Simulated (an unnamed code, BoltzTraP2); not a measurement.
# LiTlI2 (invented, CuAu-ordered zincblende type): deformation potentials from strained cells

Aim: how do the band edges of LiTlI2 (invented, CuAu-ordered zincblende type) move and split under small strains? The cell was relaxed beforehand at this level; its volume lies 14.2 % over that of the starting entry.

Calculated with the unnamed code; DFT LDA, scalar-relativistic, plane waves, PAW.

### Step 1. The structure

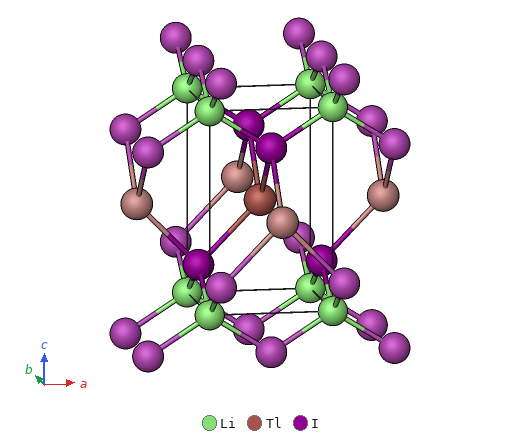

The cell as given, slightly off an axis (lithium green, thallium brown, iodine purple). Some periodic images of atoms are drawn too.

Coordinates:

```cif
data_structure
_symmetry_space_group_name_H-M 'P 1'
_symmetry_Int_Tables_number 1
_cell_length_a 4.5753
_cell_length_b 4.5753
_cell_length_c 7.5852
_cell_angle_alpha 90.000
_cell_angle_beta 90.000
_cell_angle_gamma 90.000
_cell_volume 158.78
loop_
_atom_site_label
_atom_site_type_symbol
_atom_site_fract_x
_atom_site_fract_y
_atom_site_fract_z
_atom_site_occupancy
Li1 Li 0.00000 0.00000 0.00000 1
Tl2 Tl 0.50000 0.50000 0.50000 1
I3 I 0.00000 0.50000 0.19147 1
I4 I 0.50000 0.00000 0.80853 1
```

### Step 2. Tight relaxation

The runs that follow take small differences, which need a base closer to rest than an ordinary relaxation gives.

Contents of input.yaml:

```yaml
crystal:
  lattice:
    - [4.5752650937, 0.0, 0.0]
    - [0.0, 4.5752650937, 0.0]
    - [0.0, 0.0, 7.5851578305]
  atoms:
    - { symbol: Li, position: [0.0, 0.0, 0.0] }
    - { symbol: Tl, position: [0.5, 0.5, 0.5] }
    - { symbol: I, position: [0.0, 0.5, 0.191471167] }
    - { symbol: I, position: [0.5, 0.0, 0.808528833] }
kpoints:
  mp_grid: { grid: [6, 6, 4] }
hamiltonian:
  xc: lda
scf:
  occupations: { method: fixed }
output:
  forces: true
  stress: true
  eigenvalues: true
relax:
  adjacent_minimum: "off"
  f_tol: 0.001
  max_steps: 60
  cell: { stress_tol: 0.01 }
```

Launch:

```console
$ dft run input.yaml --threads 2 --pin off --max-ram 5120MiB --backend cpu --events-out ev --progress --plain --runs-dir out
```

Numbers of over 12 decimals in the logs are rounded to 6 here.

The program printed:

```text
Engine: dft, aarch64-unknown-linux-gnu
Pseudopotentials: kind: paw
Pseudopotential: Li, paw, valence charge 3, recommended cutoff 420 eV (normal), Li.paw
Pseudopotential: Tl, paw, valence charge 13, recommended cutoff 420 eV (normal), Tl.paw
Pseudopotential: I, paw, valence charge 17, recommended cutoff 420 eV (normal), I.paw
Functional definition: SPW92
  exchange = slater_x
[...]
F+E_penalty+E_count = -26063.00769080 eV   max|allowed force component| = 4.488e-4 eV/Å   (the final SCF, on the basis selected at the relaxed cell)
  cell:  # Å, volume = 158.7008 Å³
    - [4.574672, 0.0, 0]
    - [0.0, 4.574672, 0.0]
    - [0, 0.0, 7.583316]
  atoms:
    - { symbol: Li, position: [0, 0.0, 0] }
    - { symbol: Tl, position: [0.5, 0.5, 0.500000] }
    - { symbol: I, position: [0, 0.5, 0.191446] }
    - { symbol: I, position: [0.5, 0.0, 0.808554] }
[key lines of the parts left out:]
SCF converged after 5 iterations
Free energy (F): -26063.007691 eV
Fermi energy:    3.259158 eV
P = ⅓ Tr σ = -0.0025 GPa (-0.025 kbar)
```

Elapsed: 20 s, on 2 threads of Arm Neoverse V2, shared host; peak memory 0.43 GiB.

Little changed from the start: no atom moved by 0.005 Å and no cell edge by 0.1 %.

This step gave:

```
free energy                         : -26063.0077 eV
pressure                            : -0.002538 GPa
energy per atom                     : -6515.7519 eV
volume per atom                     : 39.68 Å³
VBM k                               : 0, 0, -0.5
CBM k                               : -0.5, -0.5, 0
gap on the ground-state mesh        : 2.263 eV
direct gap on the ground-state mesh : 2.821 eV
```

### Step 3. Curvature at the band edges

Central differences along 13 directions give the curvature at each extremum. Two step lengths are used, which the caption names.

Contents of input.yaml:

```yaml
crystal:
  lattice:
    - [4.5746715792, 0.0, 0.0]
    - [0.0, 4.5746715792, 0.0]
    - [0.0, 0.0, 7.5833157565]
  atoms:
    - { symbol: Li, position: [0.0, 0.0, 0.0] }
    - { symbol: Tl, position: [0.5, 0.5, 0.5] }
    - { symbol: I, position: [0.0, 0.5, 0.1914459078] }
    - { symbol: I, position: [0.5, 0.0, 0.8085540922] }
kpoints:
  mp_grid: { grid: [6, 6, 4] }
hamiltonian:
  xc: lda
scf:
  occupations: { method: gaussian, width: 0.01 }
  n_extra_bands: 10
output:
  eigenvalues: true
  eigenstates:
    kpoints:
      - [-0.5, -0.5, 0.0]
      - [-0.494175347, -0.5, 0.0]
      - [-0.5, -0.494175347, 0.0]
      - [-0.5, -0.5, 0.009655378]
      - [-0.495881349, -0.495881349, 0.0]
      - [-0.495881349, -0.504118651, 0.0]
      - [-0.495881349, -0.5, 0.006827383]
      - [-0.495881349, -0.5, -0.006827383]
      [... 257 more points cut here ...]
checkpoint:
  read: start.run
  write: ck
  compress: false
  write_wavefunctions: false
  write_every: 100000
```

The program printed:

```text
[...]
Crystal: 4 atoms, lattice volume = 158.701 Å³
Basis set: ecut = 420 eV, 3113 PW (Γ)
Bands: 35, of which v1, the nominal top of the filled ones, is band 25 counted from 1 (24 counted from 0)
Symmetry: 8 space group operations
[...]
k-points: 30 of 144 (time reversal used)
[...]
--- Band table (eV; the first three rows and the last of 30) ---
  k-point 0: bands = [... 21 lower, 1.7365, 2.1422, 2.4008, 2.4008, 6.5951, 7.4208, 7.4208, 7.6160, ... 6 higher]
  k-point 1: bands = [... 21 lower, 1.5516, 2.3007, 2.3007, 2.8141, 6.4021, 7.3592, 7.6034, 7.6034, ... 6 higher]
  k-point 2: bands = [... 21 lower, 1.6367, 2.1811, 2.1811, 3.2592, 6.0801, 7.3204, 7.8149, 7.8149, ... 6 higher]
  k-point 29: bands = [... 21 lower, 1.1710, 1.1710, 1.1847, 3.1428, 6.3035, 6.3035, 7.6739, 8.1895, ... 6 higher]
[key lines of the parts left out:]
SCF converged after 3 iterations
Free energy (F): -26063.007691 eV
Fermi energy:    4.390501 eV
```

Run time: 70 s. Hardware: 2 threads; peak memory 0.87 GiB.

This step gave:

```
gap                             : 2.263 eV
least direct gap at the extrema : 2.821 eV
```

Principal masses from central differences at 0.008 and 0.03 1/Å; none where several bands meet, where no mass tensor could be fitted or where the gap at the point is too small for a parabola. Band extrema:

| band | point | k1 | k2 | k3 | valleys in the zone | degeneracy | E - E_VBM (eV) | direct gap there (eV) | m1 (m_e) | m2 (m_e) | m3 (m_e) | DOS mass of one valley (m_e) | conductivity mass (m_e) | non-parabolicity (1/eV) |
| --- | --- | --- | --- | --- | --- | --- | --- | --- | --- | --- | --- | --- | --- | --- |
| conduction | M | -0.5 | -0.5 | 0 | 1 | 2 | 2.263 | 3.321 | - | - | - | - | - | - |
| conduction | R | 0 | -0.5 | -0.5 | 2 | 1 | 2.428 | 3.438 | 0.598 | 0.638 | 1.24 | 0.779 | 0.741 | - |
| conduction | Z | 0 | 0 | -0.5 | 1 | 1 | 2.821 | 2.821 | 0.312 | 0.312 | 0.356 | 0.326 | 0.325 | - |
| valence | Z | 0 | 0 | -0.5 | 1 | 1 | 0 | 2.821 | 0.305 | 2.35 | 2.35 | 1.19 | 0.727 | - |
| valence | X | 0 | -0.5 | 0 | 2 | 1 | -0.0039 | 2.854 | 0.294 | 1.58 | 2.08 | 0.989 | 0.664 | - |

The refined gap is 2.263 eV, within a few meV of the value on the ground-state mesh. Spin–orbit coupling is left out, and with these heavy atoms it can move the edges and change the masses.

### Step 4. Strained cell: uniform, +0.5 %

Uniform scaling of the cell gives the volume potentials and the stiffness against it.

The cell differs from the one that the last finished run ended in (a 4.575 → 4.598 Å, b 4.575 → 4.598 Å, c 7.583 → 7.621 Å).

Contents of input.yaml:

```yaml
crystal:
  lattice:
    - [4.5975449371, 0.0, 0.0]
    - [0.0, 4.5975449371, 0.0]
    - [0.0, 0.0, 7.6212323353]
  atoms:
    - { symbol: Li, position: [0.0, 0.0, 0.0] }
    - { symbol: Tl, position: [0.5, 0.5, 0.5] }
    - { symbol: I, position: [0.0, 0.5, 0.1914459078] }
    - { symbol: I, position: [0.5, 0.0, 0.8085540922] }
kpoints:
  mp_grid: { grid: [6, 6, 4] }
hamiltonian:
  xc: lda
scf:
  occupations: { method: gaussian, width: 0.01 }
  n_extra_bands: 8
output:
  forces: true
  stress: true
  eigenvalues: true
  eigenstates:
    kpoints:
      - [0.5, 0.5, 0.0]
      - [0.0, 0.5, 0.5]
      - [0.5, 0.0, 0.5]
      - [0.0, 0.0, 0.5]
      - [0.0, 0.0, 0.5]
  write_potential: true
  volumetric_format: npy
relax:
  adjacent_minimum: "off"
  f_tol: 0.002
  max_steps: 30
```

The program printed:

```text
[...]
k-point 29: bands = [... 21 lower, 1.0695, 1.0695, 1.0807, 2.9877, 6.1627, 6.1627, 7.5353, 8.0533, ... 4 higher]
--- Relaxed structure (3 steps of the walk, 3 accepted, 0 SCFs on fresh bases) ---
  F+E_penalty+E_count = -26063.00591734 eV   max|allowed force component| = 4.162e-5 eV/Å
  atoms:
    - { symbol: Li, position: [0, 0.0, 0] }
    - { symbol: Tl, position: [0.500000, 0.500000, 0.5] }
    - { symbol: I, position: [0, 0.500000, 0.192112] }
    - { symbol: I, position: [0.500000, 0.0, 0.807888] }
[key lines of the parts left out:]
SCF converged after 3 iterations
Free energy (F): -26063.005917 eV
Fermi energy:    4.251230 eV
P = ⅓ Tr σ = -0.2315 GPa (-2.315 kbar)
```

The job ended after 23 s (2 threads; peak memory 0.44 GiB).

The steps of the relaxation:

| step | energy less that of the first step (eV) | largest force component (eV/Å) |
| --- | --- | --- |
| 1 | 0.0000 | 0.0169 |
| 2 | -0.0001 | 0.0023 |
| 3 | -0.0001 | 0.0000 |

Forces are held to the 8 operations that the run works with; a distortion that breaks them can't arise in this run.

Final coordinates:

```cif
data_structure
_symmetry_space_group_name_H-M 'P 1'
_symmetry_Int_Tables_number 1
_cell_length_a 4.5975
_cell_length_b 4.5975
_cell_length_c 7.6212
_cell_angle_alpha 90.000
_cell_angle_beta 90.000
_cell_angle_gamma 90.000
_cell_volume 161.09
loop_
_atom_site_label
_atom_site_type_symbol
_atom_site_fract_x
_atom_site_fract_y
_atom_site_fract_z
_atom_site_occupancy
Li1 Li 0.00000 0.00000 0.00000 1
Tl2 Tl 0.50000 0.50000 0.50000 1
I3 I 0.00000 0.50000 0.19211 1
I4 I 0.50000 0.00000 0.80789 1
```

From the run's Fermi level; bands 1 to 25 are filled. Levels at the listed points:

| k1 | k2 | k3 | band 23 (eV) | band 24 (eV) | band 25 (eV) | band 26 (eV) | band 27 (eV) | band 28 (eV) |
| --- | --- | --- | --- | --- | --- | --- | --- | --- |
| 0.5 | 0.5 | 0 | -3.098 | -3.087 | -2.17 | 1.153 | 1.153 | 3.801 |
| 0 | 0.5 | 0.5 | -2.475 | -2.33 | -2.13 | 1.306 | 3.366 | 3.38 |
| 0.5 | 0 | 0.5 | -2.475 | -2.33 | -2.13 | 1.306 | 3.366 | 3.38 |
| 0 | 0 | 0.5 | -2.198 | -2.198 | -1.153 | 1.68 | 2.943 | 3.395 |
| 0 | 0 | 0.5 | -2.198 | -2.198 | -1.153 | 1.68 | 2.943 | 3.395 |

The pressure is -0.23 GPa.

### Step 5. Strained cell: uniform, -0.5 %

The same strain reversed: the difference of the two runs gives the linear term.

The cell differs from the one that the last finished run ended in (a 4.598 → 4.552 Å, b 4.598 → 4.552 Å, c 7.621 → 7.545 Å).

input.yaml: that of step 4 with these lines changed.

```diff
@@ -2,5 +2,5 @@
   lattice:
-    - [4.5975449371, 0.0, 0.0]
-    - [0.0, 4.5975449371, 0.0]
-    - [0.0, 0.0, 7.6212323353]
+    - [4.5517982213, 0.0, 0.0]
+    - [0.0, 4.5517982213, 0.0]
+    - [0.0, 0.0, 7.5453991778]
   atoms:
```

The program printed:

```text
[...]
Crystal: 4 atoms, lattice volume = 156.332 Å³
Basis set: ecut = 420 eV, 3065 PW (Γ)
Bands: 33, of which v1, the nominal top of the filled ones, is band 25 counted from 1 (24 counted from 0)
Symmetry: 8 space group operations
[...]
k-points: 30 of 144 (time reversal used)
[...]
k-point 29: bands = [... 21 lower, 1.2745, 1.2745, 1.2907, 3.3020, 6.4478, 6.4478, 7.8156, 8.3282, ... 4 higher]
--- Relaxed structure (3 steps of the walk, 3 accepted, 0 SCFs on fresh bases) ---
  F+E_penalty+E_count = -26063.00591480 eV   max|allowed force component| = 1.285e-5 eV/Å
  atoms:
    - { symbol: Li, position: [0, 0.0, 0.0] }
    - { symbol: Tl, position: [0.5, 0.5, 0.5] }
    - { symbol: I, position: [0, 0.5, 0.190827] }
    - { symbol: I, position: [0.5, 0.0, 0.809173] }
[key lines of the parts left out:]
SCF converged after 4 iterations
Free energy (F): -26063.005915 eV
Fermi energy:    4.533075 eV
P = ⅓ Tr σ = 0.2447 GPa (2.447 kbar)
```

Run time: 23 s. Hardware: 2 threads; peak memory 0.44 GiB; 45 s of CPU time.

No atom moved by 0.005 Å in the relaxation.

From the run's Fermi level; bands 1 to 25 are filled. Levels at the listed points:

| k1 | k2 | k3 | band 23 (eV) | band 24 (eV) | band 25 (eV) | band 26 (eV) | band 27 (eV) | band 28 (eV) |
| --- | --- | --- | --- | --- | --- | --- | --- | --- |
| 0.5 | 0.5 | 0 | -3.168 | -3.155 | -2.209 | 1.109 | 1.109 | 3.782 |
| 0 | 0.5 | 0.5 | -2.521 | -2.356 | -2.154 | 1.287 | 3.412 | 3.436 |
| 0.5 | 0 | 0.5 | -2.521 | -2.356 | -2.154 | 1.287 | 3.412 | 3.436 |
| 0 | 0 | 0.5 | -2.221 | -2.221 | -1.109 | 1.699 | 2.916 | 3.454 |
| 0 | 0 | 0.5 | -2.221 | -2.221 | -1.109 | 1.699 | 2.916 | 3.454 |

The pressure is 0.24 GPa.

### Step 6. Strained cell: along x, +0.5 %

A stretch along x gives the potentials and stresses for that axis.

The cell differs from the one that the last finished run ended in (a 4.552 → 4.598 Å, b 4.552 → 4.575 Å, c 7.545 → 7.583 Å).

input.yaml: that of step 5 with these lines changed.

```diff
@@ -2,5 +2,5 @@
   lattice:
-    - [4.5517982213, 0.0, 0.0]
-    - [0.0, 4.5517982213, 0.0]
-    - [0.0, 0.0, 7.5453991778]
+    - [4.5975449371, 0.0, 0.0]
+    - [0.0, 4.5746715792, 0.0]
+    - [0.0, 0.0, 7.5833157565]
   atoms:
```

The program printed:

```text
[...]
Crystal: 4 atoms, lattice volume = 159.494 Å³
Basis set: ecut = 420 eV, 3129 PW (Γ)
Bands: 33, of which v1, the nominal top of the filled ones, is band 25 counted from 1 (24 counted from 0)
Symmetry: 4 space group operations
[...]
k-points: 48 of 144 (time reversal used)
[...]
--- Relaxed structure (4 steps of the walk, 4 accepted, 0 SCFs on fresh bases) ---
  F+E_penalty+E_count = -26063.00748607 eV   max|allowed force component| = 7.021e-5 eV/Å
  atoms:
    - { symbol: Li, position: [0.0, 0.0, -0.000458515] }
    - { symbol: Tl, position: [0.500000, 0.500000, 0.499685] }
    - { symbol: I, position: [0.0, 0.500000, 0.191905] }
    - { symbol: I, position: [0.500000, 0.0, 0.808868] }
[key lines of the parts left out:]
SCF converged after 4 iterations
Free energy (F): -26063.007486 eV
Fermi energy:    4.344186 eV
P = ⅓ Tr σ = -0.0720 GPa (-0.720 kbar)
```

Elapsed: 45 s, on 2 threads; peak memory 0.5 GiB; 90 s of CPU time.

Hardly anything moved in the relaxation; the energy changed by under 0.2 meV an atom.

From the run's Fermi level; bands 1 to 25 are filled. Levels at the listed points:

| k1 | k2 | k3 | band 23 (eV) | band 24 (eV) | band 25 (eV) | band 26 (eV) | band 27 (eV) | band 28 (eV) |
| --- | --- | --- | --- | --- | --- | --- | --- | --- |
| 0.5 | 0.5 | 0 | -3.118 | -3.108 | -2.181 | 1.131 | 1.151 | 3.797 |
| 0 | 0.5 | 0.5 | -2.507 | -2.341 | -2.153 | 1.304 | 3.361 | 3.39 |
| 0.5 | 0 | 0.5 | -2.486 | -2.334 | -2.134 | 1.313 | 3.389 | 3.405 |
| 0 | 0 | 0.5 | -2.221 | -2.197 | -1.138 | 1.685 | 2.933 | 3.395 |
| 0 | 0 | 0.5 | -2.221 | -2.197 | -1.138 | 1.685 | 2.933 | 3.395 |

### Step 7. Strained cell: along x, -0.5 %

The opposite sign, so that central differences cancel the even orders.

The cell differs from the one that the last finished run ended in (a 4.598 → 4.552 Å).

input.yaml: that of step 6 with these lines changed.

```diff
@@ -2,3 +2,3 @@
   lattice:
-    - [4.5975449371, 0.0, 0.0]
+    - [4.5517982213, 0.0, 0.0]
     - [0.0, 4.5746715792, 0.0]
```

The program printed:

```text
[...]
Crystal: 4 atoms, lattice volume = 157.907 Å³
Basis set: ecut = 420 eV, 3081 PW (Γ)
Bands: 33, of which v1, the nominal top of the filled ones, is band 25 counted from 1 (24 counted from 0)
Symmetry: 4 space group operations
[...]
k-points: 48 of 144 (time reversal used)
[...]
k-point 47: bands = [... 21 lower, 1.2054, 1.2073, 1.2174, 3.1879, 6.3289, 6.3578, 7.7142, 8.2215, ... 4 higher]
--- Relaxed structure (5 steps of the walk, 5 accepted, 0 SCFs on fresh bases) ---
  F+E_penalty+E_count = -26063.00749489 eV   max|allowed force component| = 1.580e-4 eV/Å
  atoms:
    - { symbol: Li, position: [0.0, 0, 0.000466812] }
    - { symbol: Tl, position: [0.5, 0.500000, 0.500321] }
    - { symbol: I, position: [0.0, 0.500000, 0.191017] }
    - { symbol: I, position: [0.5, 0, 0.808196] }
[key lines of the parts left out:]
SCF converged after 2 iterations
Free energy (F): -26063.007495 eV
Fermi energy:    4.431397 eV
P = ⅓ Tr σ = 0.0690 GPa (0.690 kbar)
```

The job ended after 53 s (2 threads; peak memory 0.49 GiB).

Hardly anything moved in the relaxation; the energy changed by under 0.2 meV an atom.

From the run's Fermi level; bands 1 to 25 are filled. Levels at the listed points:

| k1 | k2 | k3 | band 23 (eV) | band 24 (eV) | band 25 (eV) | band 26 (eV) | band 27 (eV) | band 28 (eV) |
| --- | --- | --- | --- | --- | --- | --- | --- | --- |
| 0.5 | 0.5 | 0 | -3.141 | -3.128 | -2.191 | 1.118 | 1.138 | 3.792 |
| 0 | 0.5 | 0.5 | -2.482 | -2.34 | -2.124 | 1.295 | 3.425 | 3.432 |
| 0.5 | 0 | 0.5 | -2.504 | -2.346 | -2.144 | 1.285 | 3.396 | 3.415 |
| 0 | 0 | 0.5 | -2.216 | -2.191 | -1.119 | 1.701 | 2.932 | 3.424 |
| 0 | 0 | 0.5 | -2.216 | -2.191 | -1.119 | 1.701 | 2.932 | 3.424 |

### Step 8. Strained cell: along z, +0.5 %

A stretch along z gives the potentials and stresses for that axis.

The cell differs from the one that the last finished run ended in (a 4.552 → 4.575 Å, c 7.583 → 7.621 Å).

input.yaml: that of step 7 with these lines changed.

```diff
@@ -2,5 +2,5 @@
   lattice:
-    - [4.5517982213, 0.0, 0.0]
+    - [4.5746715792, 0.0, 0.0]
     - [0.0, 4.5746715792, 0.0]
-    - [0.0, 0.0, 7.5833157565]
+    - [0.0, 0.0, 7.6212323353]
   atoms:
```

The program printed:

```text
[...]
Crystal: 4 atoms, lattice volume = 159.494 Å³
Basis set: ecut = 420 eV, 3129 PW (Γ)
Bands: 33, of which v1, the nominal top of the filled ones, is band 25 counted from 1 (24 counted from 0)
Symmetry: 8 space group operations
[...]
k-points: 30 of 144 (time reversal used)
[...]
k-point 29: bands = [... 21 lower, 1.1389, 1.1389, 1.1450, 3.0758, 6.2403, 6.2403, 7.6140, 8.1299, ... 4 higher]
--- Relaxed structure (3 steps of the walk, 3 accepted, 0 SCFs on fresh bases) ---
  F+E_penalty+E_count = -26063.00734483 eV   max|allowed force component| = 4.145e-5 eV/Å
  atoms:
    - { symbol: Li, position: [0, 0.0, 0.0] }
    - { symbol: Tl, position: [0.5, 0.5, 0.500000] }
    - { symbol: I, position: [0, 0.5, 0.191993] }
    - { symbol: I, position: [0.5, 0.0, 0.808007] }
[key lines of the parts left out:]
SCF converged after 3 iterations
Free energy (F): -26063.007345 eV
Fermi energy:    4.340628 eV
P = ⅓ Tr σ = -0.0980 GPa (-0.980 kbar)
```

Elapsed: 23 s, on 2 threads; peak memory 0.44 GiB; 45 s of CPU time.

From the run's Fermi level; bands 1 to 25 are filled. Levels at the listed points:

| k1 | k2 | k3 | band 23 (eV) | band 24 (eV) | band 25 (eV) | band 26 (eV) | band 27 (eV) | band 28 (eV) |
| --- | --- | --- | --- | --- | --- | --- | --- | --- |
| 0.5 | 0.5 | 0 | -3.124 | -3.111 | -2.183 | 1.137 | 1.137 | 3.793 |
| 0 | 0.5 | 0.5 | -2.475 | -2.339 | -2.124 | 1.284 | 3.398 | 3.402 |
| 0.5 | 0 | 0.5 | -2.475 | -2.339 | -2.124 | 1.284 | 3.398 | 3.402 |
| 0 | 0 | 0.5 | -2.196 | -2.196 | -1.137 | 1.693 | 2.938 | 3.421 |
| 0 | 0 | 0.5 | -2.196 | -2.196 | -1.137 | 1.693 | 2.938 | 3.421 |

(Part 1 of 2 ends here.)

[Launcher and loader lines and one remark on files are left out of these logs.]

[Logs are printed without paths, hosts, clocks, repeated set-up lines and the standing remarks that a program may print on its own settings, such as how far it seeks lower states.]

[Hosts, paths, dates, database ids (printed as entryN), source tags and the programs' standing remarks are cut or masked in the printed files.]
